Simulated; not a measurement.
A series of calculations on WH5ClF2

### Relaxation

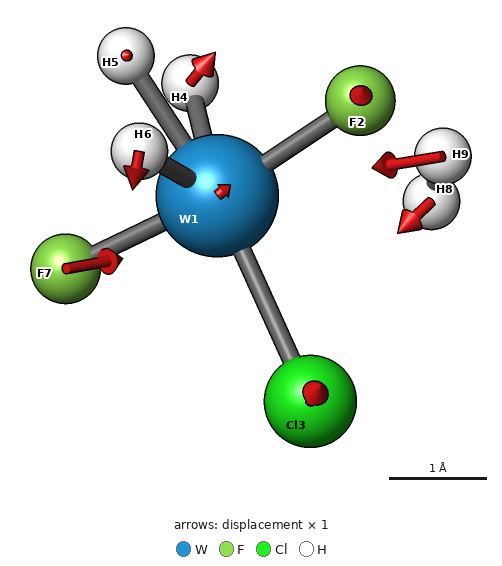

This is a relaxation of WH5ClF2. The starting structure is drawn; red arrows show the displacements, at their true length. The two geometries are superimposed by the best rigid fit.

The picture is a ball-and-stick view, seen at a tilt.

The run was meant to prepare an end point of a later path (reaction) calculation, from a guessed geometry; whether the relaxed structure still is that end point isn't judged here.

The calculation used RKS PBE/def2-SVP. (no spin polarisation; force threshold 0.03 eV/Å; at most 50 steps)

### What did the optimiser do to the structure, and how much energy did it gain?

The atom that moves furthest after the best rigid fit is H9 (0.94 Å). Largest moves by element: H 0.94 Å, F 0.87 Å, Cl 0.48 Å, W 0.19 Å. Some distances before and after: W1–H8 2.924 → 2.451 Å, W1–H9 2.738 → 2.421 Å, H8–H9 0.722 → 0.780 Å, W1–H4 1.704 → 1.726 Å. Bond angles that change, for instance: Cl3–W1–H6 110.6° → 88.4°, Cl3–W1–H4 140.2° → 155.0°, Cl3–W1–H5 167.7° → 154.9°. The energy falls by 5.95 kcal/mol in 22 accepted moves (24 points after the start). The largest force component goes from 1.2 to 0.021 eV/Å. The line search rejected the trial steps at points 4, 19 of the run, counted from 0. Cost: 31 s on 2 threads of Intel(R) Xeon(R) 6975P-C (Granite Rapids), on a shared host, peak memory 0.16 GiB.

### Relaxation

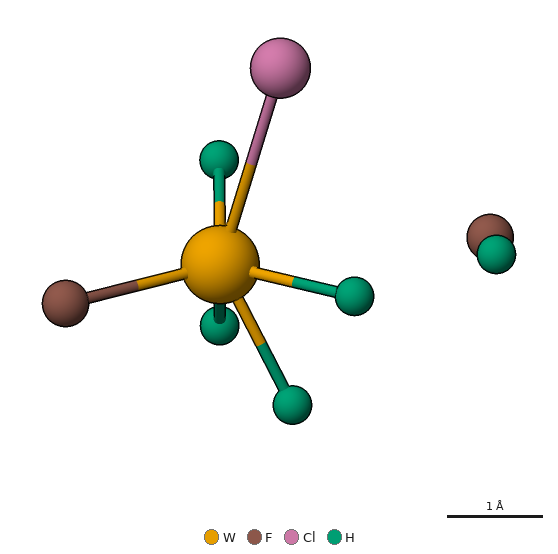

Starting structure of WH5ClF2. A ball-and-stick model, seen at a tilt.

The run was meant to prepare an end point of a later path (reaction) calculation, from a guessed geometry; whether the relaxed structure still is that end point isn't judged here.

Theory: RKS PBE/def2-SVP.

Input file:
```yaml
crystal:
  periodic: [false, false, false]
  atoms:
    - { symbol: W, position_ang: [0.248847, 0.163843, -0.49481] }
    - { symbol: F, position_ang: [0.312774, 0.380156, 2.534927] }
    - { symbol: Cl, position_ang: [2.375491, -0.740346, -0.008536] }
    - { symbol: H, position_ang: [-0.73381, 1.40062, 0.131195] }
    - { symbol: H, position_ang: [-1.332791, -0.151623, 0.030653] }
    - { symbol: H, position_ang: [-0.045627, -1.360208, 0.146243] }
    - { symbol: F, position_ang: [0.172902, 0.309012, -2.32038] }
    - { symbol: H, position_ang: [1.064037, 1.38132, 0.388905] }
    - { symbol: H, position_ang: [0.912576, 1.017825, 2.209004] }
basis:
  gaussian: { orbitals: def2-SVP }
hamiltonian:
  xc: pbe
relax:
  f_tol: 0.03
  max_steps: 50
output:
  orbitals: {}
```

Run as
```bash
dft run input.yaml --threads 2 --pin off --max-ram 3072MiB --backend cpu --events-out ev --progress --plain --runs-dir out
```

### Where does the relaxation end?

H9 moves most after the best rigid fit: 0.97 Å. By element the largest moves are H 0.97 Å, Cl 0.49 Å, F 0.47 Å, W 0.14 Å. Near-neighbour distances that change, for instance: W1–F2 3.038 → 2.466 Å, W1–H9 2.912 → 2.632 Å, W1–Cl3 2.361 → 2.422 Å, W1–H8 1.711 → 1.680 Å. Bond angles that change, for instance: H6–W1–H8 122.1° → 127.0°, F7–W1–H8 118.5° → 115.1°, H4–W1–H5 58.8° → 61.7°. The energy falls by 7.11 kcal/mol in 19 accepted moves (22 points after the start). The largest force component goes from 0.48 to 0.027 eV/Å. The line search rejected the trial steps at points 8, 10, 19 of the run, counted from 0. The forces were under the threshold at step 6 (counted from 0), but the run went on from there.

Final geometry:

```xyz
9

W     0.2116    0.2565   -0.3944
F     0.2738    0.4183    2.0655
Cl    2.4023   -0.4388    0.3704
H    -0.8022    1.5546   -0.0012
H    -1.3651   -0.0843    0.1206
H    -0.0451   -1.1884    0.4242
F     0.1865    0.1289   -2.2273
H     0.9293    1.6492    0.2129
H     1.1833    0.1046    2.0464
```

The end point in the same view:

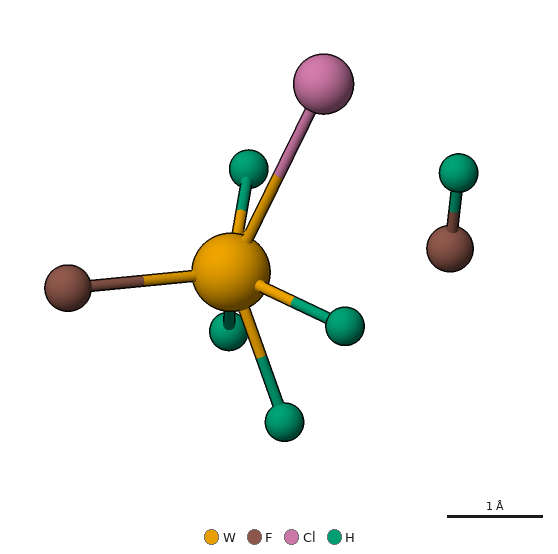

### Path

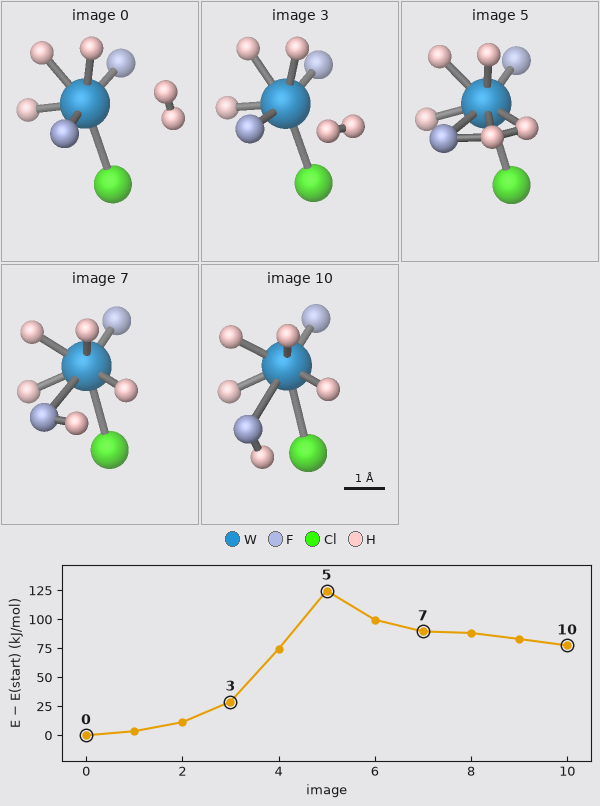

A nudged-elastic-band calculation for WH$_{5}$ClF$_{2}$, made up at the start of WH$_{3}$ClF$_{2}$ and H₂. Images are numbered from 0 (start) to 10 (end). A ball-and-stick model, seen at a tilt.

The calculation used RKS PBE/def2-SVP. Run with 9 movable images; climbing image; force threshold 0.03 eV/Å; iteration limit 60; starting path through a guess of the saddle point.

### Read off the barrier and say what moves.

Breaking: H–H (0.78 → 2.41 Å). Forming: F–H (2.81 → 0.96 Å), H–W (2.45 → 1.68 Å). The highest point, image 5, lies 124.7 kJ/mol above the start and 47.2 kJ/mol above the end; the end is at +77.5 kJ/mol relative to the start. The band is converged.

The run took 2.9 min on 2 threads of Intel(R) Xeon(R) 6975P-C (Granite Rapids), on a shared host, peak memory 0.17 GiB.
